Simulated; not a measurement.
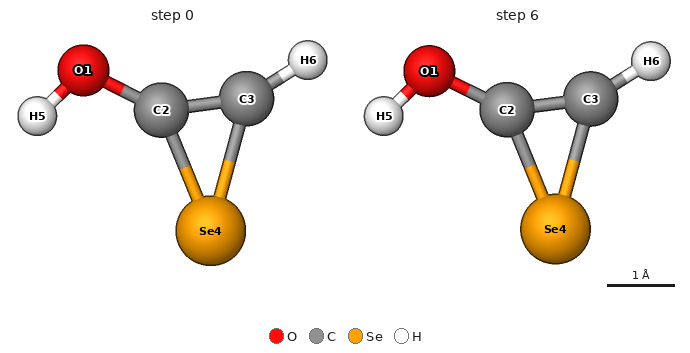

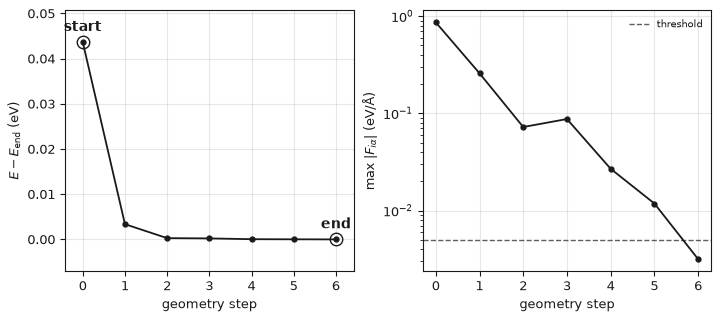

First and last geometry of a relaxation of C₂H₂OSe, with the history of the run. The picture is a ball-and-stick view, seen face on.

The start comes from PBE-D4/def2-SVP.

Theory: RKS PBE0-D4/def2-TZVP.

Input file:
```yaml
crystal:
  periodic: [false, false, false]
  atoms:
    - {symbol: O, position_ang: [0.075212, 1.329556, -0.747962]}
    - {symbol: C, position_ang: [-0.010564, 0.166816, -0.115661]}
    - {symbol: C, position_ang: [0.616880, -0.706055, 0.613867]}
    - {symbol: Se, position_ang: [-1.321267, -1.259304, 0.214612]}
    - {symbol: H, position_ang: [-0.784551, 1.519615, -1.170877]}
    - {symbol: H, position_ang: [1.466390, -1.114628, 1.159921]}
basis:
  gaussian: {orbitals: def2-TZVP}
hamiltonian: {xc: pbe0, dispersion: d4}
relax: {f_tol: 0.005, max_steps: 150}
```

Command:
```bash
dft run in.yaml --threads 2 --pin off --events-out ev --progress --plain --max-ram 4352MiB
```

> What do the curves and the structures tell?

It converged. H6 moves most after the best rigid fit: 0.031 Å. Largest moves by element: H 0.031 Å, Se 0.026 Å, O 0.017 Å, C 0.014 Å. Among the contacts that change: C3–Se4 2.055 → 2.023 Å, C2–C3 1.299 → 1.275 Å, C2–Se4 1.965 → 1.942 Å, C3–H6 1.089 → 1.072 Å. Over 6 geometry steps the energy falls by 0.044 eV. Largest force component: 0.86 eV/Å at the start, 0.0032 eV/Å at the end.

The PBE0-D4/def2-TZVP relaxation behind this (6 atoms in its input) took 22 s (wall time) on 2 threads of Arm Neoverse V2. The host was shared with other jobs. The program was a development build.
